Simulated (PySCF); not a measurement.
## Excited-state calculation, with input and output: C10H14Cl2SSi

The run: excited-state calculation of C10H14Cl2SSi, SMILES CCCCS[Si](Cl)(Cl)c1ccccc1. Method and program: TDDFT CAM-B3LYP/def2-SVPD, vertical, gas phase, core orbitals frozen in the response (PySCF 2.14.0).

The geometry comes from this level: PBE0-D3(BJ)/def2-SVP.

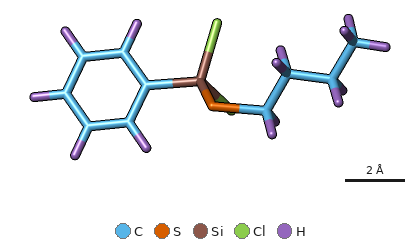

**Figure 1.** The structure (stick view, seen at a tilt). Bond lengths as drawn: Cl–Si 2.07 Å, C–C 1.39 to 1.52 Å, C–H 1.09 to 1.10 Å, C–S 1.83 Å, C–Si 1.85 Å and S–Si 2.11 Å.

Key numbers

- outcome: converged
- total energy: −1996.790446 hartree
- HOMO: −8.60 eV
- LUMO: −0.16 eV
- dipole moment: 1.13 D
- mean polarisability: 190.22 a.u.
- lowest singlet excitation: 5.30 eV
- hardware: 2 CPU threads, shared host
- wall time: 3.8 min (CPU time 8.1 min)
- peak memory: 3.5 GiB

The input
```
{"job": {"kind": "uv", "xc": "CAM-B3LYP", "basis": "def2-SVPD", "ip": false}, "charge": 0, "multiplicity": 1}
C      5.093842     1.020446     0.035042
C      4.184342    -0.197663     0.062180
C      2.779299     0.121793     0.557937
C      1.879470    -1.100554     0.566881
S      0.212521    -0.797510     1.269441
Si    -0.846339     0.025698    -0.364555
Cl    -0.482737    -1.111509    -2.057106
Cl    -0.251529     1.947609    -0.860728
C     -2.647849     0.022811     0.073352
C     -3.243370    -1.180800     0.484485
C     -4.593207    -1.219145     0.822393
C     -5.362539    -0.057286     0.753731
C     -4.781165     1.142878     0.347942
C     -3.430119     1.183637     0.009646
H      5.197074     1.463545     1.038472
H      6.102860     0.764491    -0.321607
H      4.692939     1.802127    -0.629711
H      4.628953    -0.979304     0.703603
H      4.122278    -0.637918    -0.948687
H      2.330080     0.904708    -0.075327
H      2.826282     0.544813     1.575888
H      2.297861    -1.893673     1.206000
H      1.758376    -1.527124    -0.440932
H     -2.645329    -2.094519     0.545461
H     -5.047798    -2.159713     1.142179
H     -6.422071    -0.088337     1.019447
H     -5.382557     2.053422     0.294797
H     -2.976561     2.126046    -0.307212
```

The first line tells a small driver script what to run in PySCF; the rest is the geometry in Å.

Run as:
```bash
OMP_NUM_THREADS=2 python <driver script> task.json out
```

Log
```
coarse grid: 26040 points
cycle   1  E = -1996.4622855431  dE =  2.063e+00  |g| = 5.032e-01  |ddm| = 1.781e+01
cycle   2  E = -1996.4838879303  dE = -2.160e-02  |g| = 4.620e-01  |ddm| = 4.550e+00
cycle   3  E = -1996.5407558248  dE = -5.687e-02  |g| = 6.710e-02  |ddm| = 2.410e+00
cycle   4  E = -1996.5416468339  dE = -8.910e-04  |g| = 4.432e-02  |ddm| = 4.170e-01
cycle   5  E = -1996.5421765514  dE = -5.297e-04  |g| = 9.490e-03  |ddm| = 1.624e-01
cycle   6  E = -1996.5422006941  dE = -2.414e-05  |g| = 1.881e-03  |ddm| = 3.686e-02
cycle   7  E = -1996.5422018241  dE = -1.130e-06  |g| = 6.845e-04  |ddm| = 1.010e-02
final grid: 234456 points
cycle   8  E = -1996.7904405592  dE = -5.620e-05  |g| = 4.567e-03  |ddm| = 2.315e-01
cycle   9  E = -1996.7904419014  dE = -1.342e-06  |g| = 4.102e-03  |ddm| = 2.890e-02
cycle  10  E = -1996.7904463216  dE = -4.420e-06  |g| = 2.479e-04  |ddm| = 1.470e-02
cycle  11  E = -1996.7904463343  dE = -1.273e-08  |g| = 1.729e-04  |ddm| = 1.618e-03
cycle  12  E = -1996.7904463422  dE = -7.949e-09  |g| = 3.284e-05  |ddm| = 6.143e-04
cycle  13  E = -1996.7904463425  dE = -2.942e-10  |g| = 1.291e-05  |ddm| = 1.558e-04
```

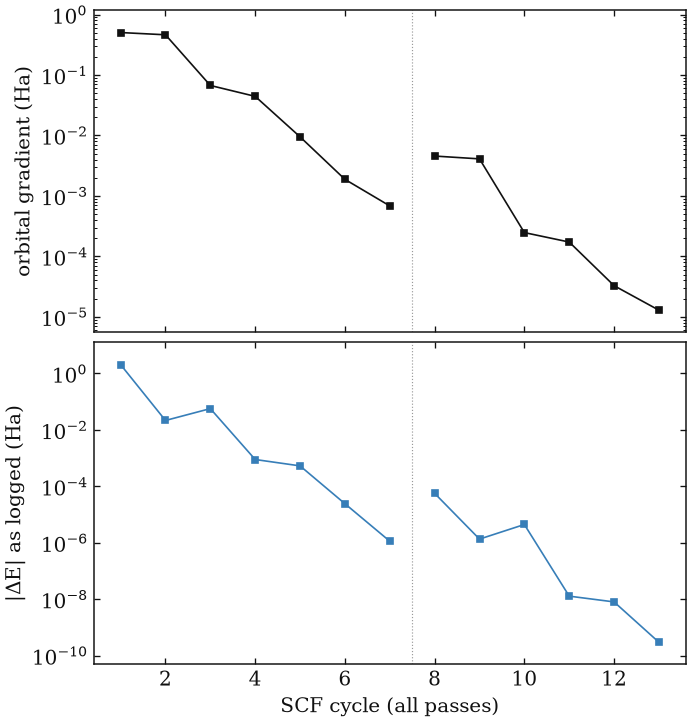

**Figure 2.** Convergence of the self-consistent field: orbital gradient and size of the energy change against the SCF cycle. The dotted line marks the change from a coarse to the final integration grid. The first 7 cycles use a coarse grid, the final grid takes over at cycle 8, and the field converges after 13 cycles in all.

```
converged SCF energy = -1996.7904463425

Static polarisability (au): isotropic 190.224, principal 145.121 178.083 247.469

Singlet excitations
state   eV       nm        f      main configurations
  1   5.3011    233.9   0.00764   H-1->L 0.52, H-2->L+1 0.29
  2   5.5216    224.5   0.00567   H->L 0.37, H->L+2 0.25, H->L+1 0.10
  3   5.9118    209.7   0.13658   H-2->L 0.69, H-1->L+1 0.18
  4   6.1122    202.8   0.02109   H->L 0.45, H->L+2 0.27, H->L+1 0.11
  5   6.6912    185.3   0.00236   H-3->L 0.60, H-4->L 0.20
  6   6.7968    182.4   0.45098   H->L+1 0.22, H-1->L+1 0.16, H->L+2 0.14
  7   6.8321    181.5   0.61031   H-1->L+1 0.38, H-2->L+1 0.21, H-1->L 0.10
  8   6.8905    179.9   0.19113   H-2->L+1 0.26, H->L+1 0.15, H-1->L 0.15
  9   7.1260    174.0   0.01932   H->L+5 0.17, H->L+8 0.15, H-3->L+2 0.13
 10   7.1345    173.8   0.02565   H->L+1 0.32, H->L+3 0.31

Triplet excitations (Tamm-Dancoff, eV): 3.9929 4.5496 4.7252 5.2142
```

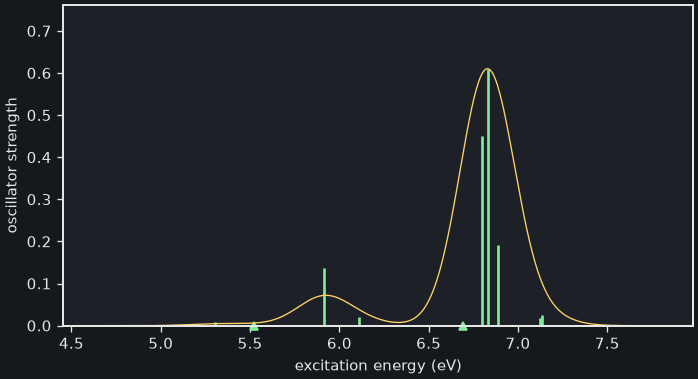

**Figure 3.** Computed excitations as sticks (degenerate states added up, dark ones marked on the axis), with a Gaussian envelope of 0.35 eV full width at half maximum, scaled to the tallest. Of the 10 states the lowest lies at 5.30 eV (f = 0.008); the strongest line is at 6.83 eV, or 181 nm (f = 0.610).

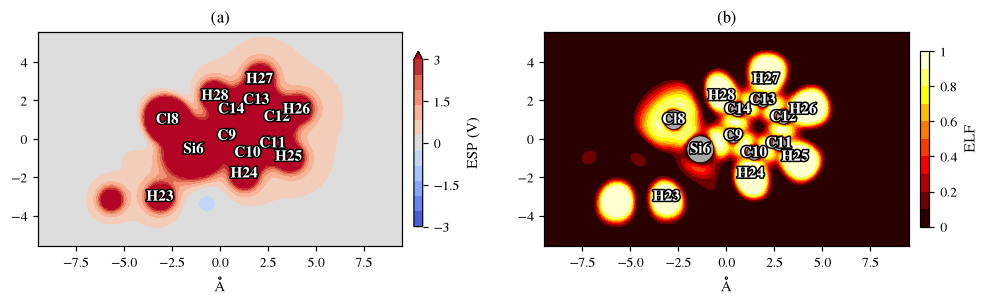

**Figure 4.** (a) electrostatic potential; (b) ELF on the plane of atoms C11, C12 and H26. Grey discs, where drawn, cover atomic cores. The section cuts through Si, Cl, C and H sites. C–C (1.39 Å): the ELF peaks at about 0.95 between the atoms, which marks a covalent bond. C–Si (1.85 Å): the ELF peaks at about 1 between the atoms (localised, shared-pair bonding).

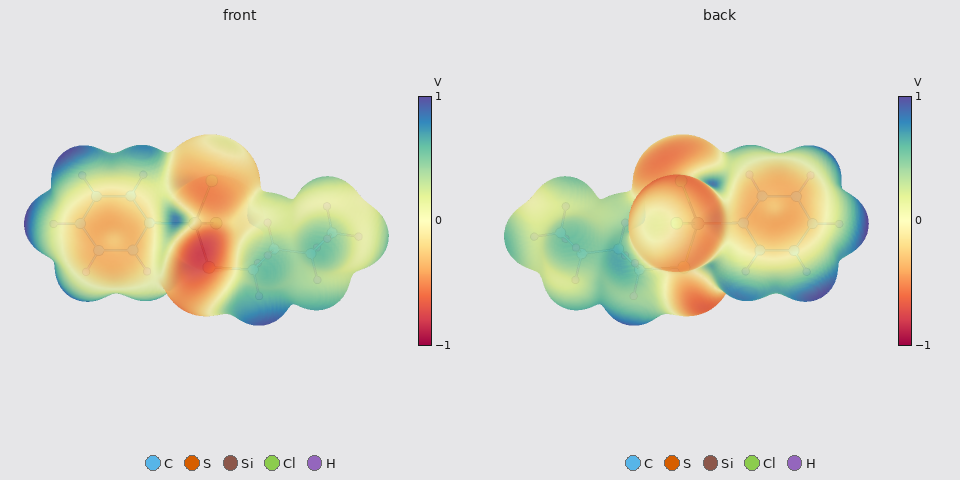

**Figure 5.** The molecular electrostatic potential painted on the density surface at 0.002 e/bohr³, seen at a tilt and from behind; the colour scale runs from red (negative) to blue (positive).

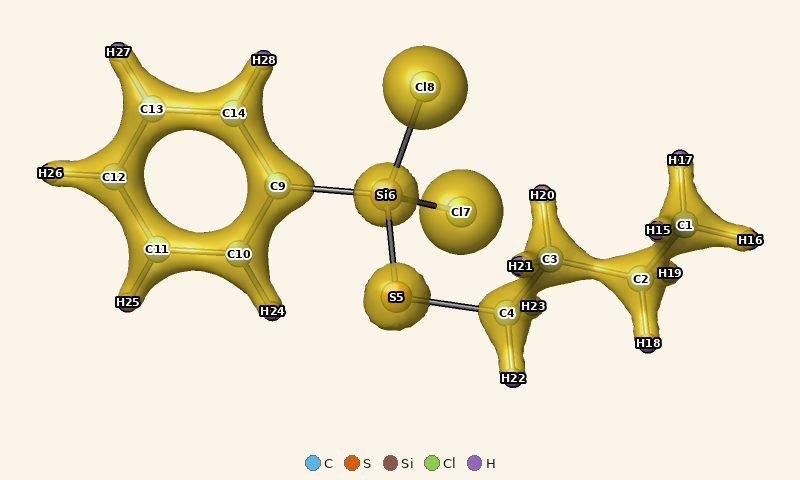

**Figure 6.** Isosurface of the electron density at 1.5 e/Å³ (yellow), seen at a tilt. At this value the surface falls into six separate pieces. It is pinched off along the C–S (1.83 Å), C–Si (1.85 Å) and Si–Cl (2.07 Å) contacts. On the grid the lowest density along these lines, outside the cores, is 2.1 e/Å³ (C–C, 1.39 Å), 1.2 e/Å³ (C–S, 1.83 Å), 0.86 e/Å³ (C–Si, 1.85 Å) and 0.62 e/Å³ (Si–Cl, 2.07 Å).

Hardware: 2 threads of Intel Xeon Platinum 8488C. The machine was shared with other jobs.
